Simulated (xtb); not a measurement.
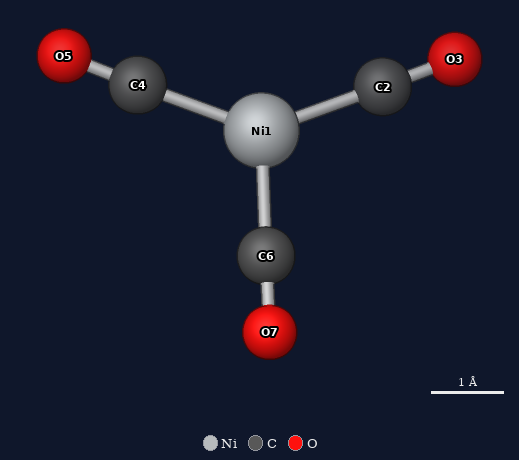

**Figure 1.** The structure (ball-and-stick view, seen at a tilt; atoms are numbered from 1 in the order of the input). Sticks mark near contacts. Bond lengths as drawn: C–Ni 1.83 to 1.86 Å and C–O 1.11 to 1.12 Å.

C$_{3}$NiO$_{3}$ (charge +1): calculation of the molecule and its ions

The run: calculation of the molecule and its ions of C$_{3}$NiO$_{3}$, charge +1, multiplicity 2. Method and program: GFN1-xTB (xtb 6.7.1).

The geometry was optimised with GFN1-xTB.

Input (input.xyz)
```
7

Ni     0.08944400     0.16769200     0.00717300
C      1.91652100    -0.15009100    -0.02186300
O      3.01714600    -0.32366700    -0.04252800
C     -1.07626500     1.61261100     0.05788700
O     -1.75300200     2.49739100     0.08904200
C     -0.82395300    -1.41584000    -0.02942500
O     -1.36989100    -2.38809700    -0.06029600
```

File detailed.inp
```
$chrg 1
$spin 1
$end
```

Launched with:
```bash
xtb --vipea --gfn 1 --acc 1000 --input detailed.inp -- input.xyz > xtb.out 2> xtb.err
```

Output
```
* xtb version 6.7.1
   ID    Z sym.   atoms
    1   28 Ni     1
    2    6 C      2, 4, 6
    3    8 O      3, 5, 7

           -------------------------------------------------
          |                Calculation Setup                |
           -------------------------------------------------

          program call               : xtb --vipea --gfn 1 --acc 1000 --input detailed.inp -- input.xyz
          coordinate file            : input.xyz
          omp threads                :                     1

           -------------------------------------------------
          |                 G F N 1 - x T B                 |
           -------------------------------------------------

      * Hamiltonian:
        H0-scaling (s, p, d)           1.850000    2.250000    2.000000
        zeta-weighting                 0.000000
      * Dispersion:
        s8                             2.400000
        a1                             0.630000
        a2                             5.000000
        s9                             0.000000
      * Repulsion:
        kExp                           1.500000
        rExp                           1.000000
      * Coulomb:
        alpha                          2.000000
        third order                    atomic
        anisotropic                    false
      * Halogen bond correction:
        rad-scale                      1.300000
        damping                        0.440000

          ...................................................
          :                      SETUP                      :
          :.................................................:
          :  # basis functions                  34          :
          :  # atomic orbitals                  33          :
          :  # shells                           15          :
          :  # electrons                        39          :
          :  # halogen bonds                     0          :
          :  max. iterations                   250          :
          :  Hamiltonian                  GFN1-xTB          :
          :  restarted?                      false          :
          :  GBSA solvation                  false          :
          :  PC potential                    false          :
          :  electronic temp.          300.0000000     K    :
          :  accuracy                 1000.0000000          :
          :  -> integral cutoff          0.2000000E+02      :
          :  -> integral neglect         0.1000000E-04      :
          :  -> SCF convergence          0.1000000E-02 Eh   :
          :  -> wf. convergence          0.2000000E-01 e    :
          :  Broyden damping             0.4000000          :
          :  net charge                          1          :
          :  unpaired electrons                  1          :
          ...................................................

 iter      E             dE          RMSdq      gap      omega  full diag
   1    -23.9302181 -0.239302E+02  0.110E+01    3.51       0.0  T
   2    -24.1370227 -0.206805E+00  0.581E+00    1.62       1.0  T
   3    -24.1886202 -0.515975E-01  0.335E+00    2.42       1.0  T
   4    -24.1945746 -0.595434E-02  0.540E-01    2.37       1.0  T
   5    -24.1962894 -0.171485E-02  0.743E-02    2.28       1.0  T
   6    -24.1963090 -0.195322E-04  0.230E-02    2.27       1.6  T
   7    -24.1963092 -0.218002E-06  0.119E-02    2.27       3.2  T

   *** convergence criteria satisfied after 7 iterations ***

         #    Occupation            Energy/Eh            Energy/eV
      -------------------------------------------------------------
         1        2.0000           -1.1014687             -29.9725
       ...           ...                  ...                  ...
        14        2.0000           -0.7715923             -20.9961
        15        2.0000           -0.7686842             -20.9170
        16        2.0000           -0.6853229             -18.6486
        17        2.0000           -0.6846248             -18.6296
        18        2.0000           -0.6796397             -18.4939
        19        2.0000           -0.6790776             -18.4786
        20        1.0000           -0.6588200             -17.9274 (HOMO)
        21                         -0.5753929             -15.6572 (LUMO)
        22                         -0.5277923             -14.3620
        23                         -0.5245330             -14.2733
        24                         -0.5232937             -14.2395
        25                         -0.5204906             -14.1633
       ...                                ...                  ...
        33                          0.8726572              23.7462
      -------------------------------------------------------------
                  HL-Gap            0.0834271 Eh            2.2702 eV
             Fermi-level           -0.6429224 Eh          -17.4948 eV

 SCC (total)                   0 d,  0 h,  0 min,  0.018 sec
 SCC setup                      ...        0 min,  0.000 sec (  1.261%)
 Dispersion                     ...        0 min,  0.000 sec (  0.434%)
 classical contributions        ...        0 min,  0.000 sec (  0.178%)
 integral evaluation            ...        0 min,  0.004 sec ( 25.199%)
 iterations                     ...        0 min,  0.005 sec ( 27.529%)
 molecular gradient             ...        0 min,  0.008 sec ( 43.169%)
 printout                       ...        0 min,  0.000 sec (  2.039%)

         :::::::::::::::::::::::::::::::::::::::::::::::::::::
         ::                     SUMMARY                     ::
         :::::::::::::::::::::::::::::::::::::::::::::::::::::
         :: total energy             -23.941721176108 Eh    ::
         :: gradient norm              0.000226933452 Eh/a0 ::
         :: HOMO-LUMO gap              2.270167533989 eV    ::
         ::.................................................::
         :: SCC energy               -24.196309184006 Eh    ::
         :: -> electrostatic           0.193669318437 Eh    ::
         :: repulsion energy           0.257125662448 Eh    ::
         :: dispersion energy         -0.002537654550 Eh    ::
         :: halogen bond corr.         0.000000000000 Eh    ::
         :: add. restraining           0.000000000000 Eh    ::
         :: total charge               1.000000000001 e     ::
         :::::::::::::::::::::::::::::::::::::::::::::::::::::

           -------------------------------------------------
          |        vertical delta SCC IP calculation        |
           -------------------------------------------------

 iter      E             dE          RMSdq      gap      omega  full diag
   1    -23.3513015 -0.233513E+02  0.278E+00    0.55       0.0  T
   2    -23.3795072 -0.282057E-01  0.183E+00    0.74       1.0  T
   3    -23.4037596 -0.242524E-01  0.769E-01    0.64       1.0  T
   4    -23.4038537 -0.941297E-04  0.476E-01    0.69       1.0  T
   5    -23.4054282 -0.157447E-02  0.199E-01    0.67       1.0  T
   6    -23.4056431 -0.214892E-03  0.667E-02    0.67       1.0  T
   7    -23.4056504 -0.736249E-05  0.194E-02    0.67       1.9  T
     SCC iter.                  ...        0 min,  0.004 sec
     gradient                   ...        0 min,  0.008 sec
------------------------------------------------------------------------
empirical IP shift (eV):    4.8455
delta SCC IP (eV):   16.6694
------------------------------------------------------------------------
           -------------------------------------------------
          |        vertical delta SCC EA calculation        |
           -------------------------------------------------

 iter      E             dE          RMSdq      gap      omega  full diag
   1    -24.6497185 -0.246497E+02  0.491E+00    3.11       0.0  T
   2    -24.6860239 -0.363054E-01  0.269E+00    1.19       1.0  T
   3    -24.7263233 -0.402995E-01  0.153E+00    1.76       1.0  T
   4    -24.7272767 -0.953373E-03  0.399E-01    1.59       1.0  T
   5    -24.7278444 -0.567654E-03  0.215E-01    1.56       1.0  T
   6    -24.7278842 -0.398495E-04  0.134E-01    1.55       1.0  T
   7    -24.7279041 -0.198344E-04  0.226E-02    1.54       1.7  T
     SCC iter.                  ...        0 min,  0.004 sec
     gradient                   ...        0 min,  0.007 sec
------------------------------------------------------------------------
empirical EA shift (eV):    4.8455
delta SCC EA (eV):    9.6199
------------------------------------------------------------------------
           -------------------------------------------------
          |                Property Printout                |
           -------------------------------------------------

    * Orbital Energies and Occupations

         #    Occupation            Energy/Eh            Energy/eV
      -------------------------------------------------------------
         1        2.0000           -0.8855114             -24.0960
       ...           ...                  ...                  ...
         8        2.0000           -0.6778665             -18.4457
         9        2.0000           -0.6761714             -18.3996
        10        2.0000           -0.6760145             -18.3953
        11        2.0000           -0.6756167             -18.3845
        12        2.0000           -0.6752523             -18.3746
        13        2.0000           -0.6014809             -16.3671
        14        2.0000           -0.5439664             -14.8021
        15        2.0000           -0.5380962             -14.6423
        16        2.0000           -0.4276886             -11.6380
        17        2.0000           -0.4266426             -11.6095
        18        2.0000           -0.4261508             -11.5962
        19        2.0000           -0.4194105             -11.4127
        20        2.0000           -0.4082210             -11.1083 (HOMO)
        21                         -0.3516750              -9.5696 (LUMO)
        22                         -0.3036801              -8.2636
        23                         -0.2977056              -8.1010
        24                         -0.2962640              -8.0618
        25                         -0.2941171              -8.0033
        26                         -0.2922437              -7.9524
        27                         -0.0142652              -0.3882
        28                          0.2987881               8.1304
        29                          0.5793311              15.7644
        30                          0.7745372              21.0762
        31                          1.0549141              28.7057
       ...                                ...                  ...
        33                          1.0972846              29.8586
      -------------------------------------------------------------
                  HL-Gap            0.0565460 Eh            1.5387 eV
             Fermi-level           -0.3799338 Eh          -10.3385 eV

  Mulliken/CM5 charges         n(s)   n(p)   n(d)
     1Ni   -0.48374 -0.30935   0.675  0.787  9.021
     2C     0.43797  0.43188   1.251  2.311  0.000
     3O    -0.27632 -0.32719   1.716  4.561  0.000
     4C     0.43771  0.43194   1.252  2.310  0.000
     5O    -0.27572 -0.32658   1.716  4.560  0.000
     6C     0.43414  0.42443   1.262  2.303  0.000
     7O    -0.27404 -0.32512   1.716  4.558  0.000

Wiberg/Mayer (AO) data.
largest (>0.10) Wiberg bond orders for each atom

 ---------------------------------------------------------------------------
     #   Z sym  total        # sym  WBO       # sym  WBO       # sym  WBO
 ---------------------------------------------------------------------------
     1  28 Ni   3.566 --     2 C    1.051     4 C    1.049     6 C    1.016
                             3 O    0.151     5 O    0.150     7 O    0.149
     2   6 C    3.370 --     3 O    2.253     1 Ni   1.051
     3   8 O    2.425 --     2 C    2.253     1 Ni   0.151
     4   6 C    3.368 --     5 O    2.255     1 Ni   1.049
     5   8 O    2.425 --     4 C    2.255     1 Ni   0.150
     6   6 C    3.352 --     7 O    2.258     1 Ni   1.016
     7   8 O    2.431 --     6 C    2.258     1 Ni   0.149
 ---------------------------------------------------------------------------

Topologies differ in total number of bonds
Writing topology from bond orders to xtbtopo.mol

 dipole moment from electron density (au)
     X       Y       Z
  -0.0966  -0.1471   0.0015  total (Debye):    0.447

           -------------------------------------------------
          | TOTAL ENERGY              -24.473316049602 Eh   |
          | GRADIENT NORM               0.148329811321 Eh/α |
          | HOMO-LUMO GAP               1.538695055103 eV   |
           -------------------------------------------------

------------------------------------------------------------------------
------------------------------------------------------------------------
 total:
 *  cpu-time:     0 d,  0 h,  0 min,  0.065 sec
 * ratio c/w:     0.915 speedup
 SCF:
 *  cpu-time:     0 d,  0 h,  0 min,  0.050 sec
 * ratio c/w:     0.977 speedup
```

Standard error
```
normal termination of xtb
```

Key numbers

- outcome: converged
- electrons treated: 39
- total energy: −23.941721 hartree
- dispersion energy: −0.002538 hartree
- basis functions: 34
- hardware: 1 thread of Intel Xeon @ 2.50GHz (Skylake/Cascade Lake), 189 GiB of memory available, shared host
- peak memory: 0.071 GiB

Remarks

Settings chosen away from the usual ones: method = gfn1-xtb; task = vipea; x = {"accuracy": 1000}; geo = {"prev": "A"}. These settings are looser than, or depart from, a standard set-up, so the numbers are not reference values for this system. The record of the run, not the program, notes: no spin polarisation: high-spin states lie too high.
